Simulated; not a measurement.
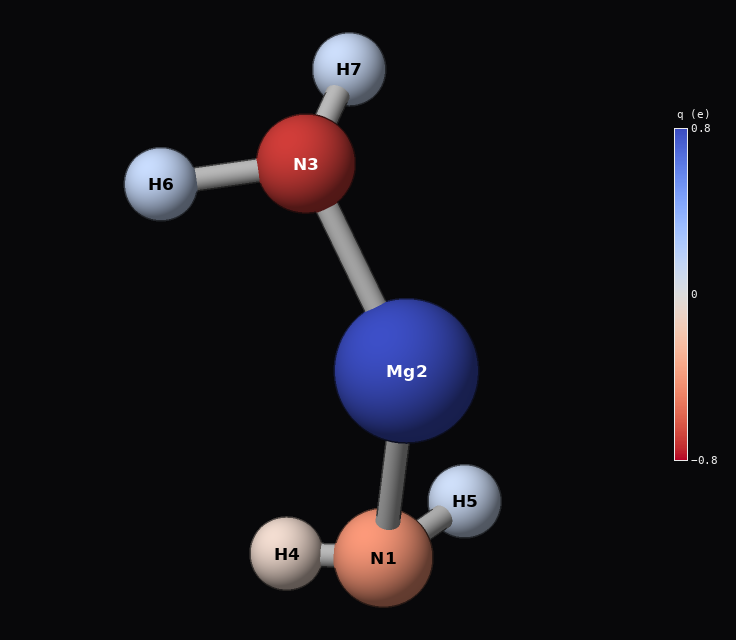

Atoms are coloured by their Mulliken charges. Geometry: atoms displaced at random (about 0.13 Å) from a stationary point of GFN2-xTB. Method: RKS ωB97M-V/def2-TZVPP.

Give the Mulliken charges atom by atom.

```csv
atom,value (e)
N1,−0.42
Mg2,0.80
N3,−0.70
H4,−0.08
H5,0.12
H6,0.16
H7,0.14
```

Mulliken values depend strongly on the basis set and can even reverse the polarity of a bond.

Timing: the wB97M-V/def2-TZVPP run behind this (7 atoms in its input) needed 3.3 s (wall time) on 4 threads (processor not recorded). The program was a development build.
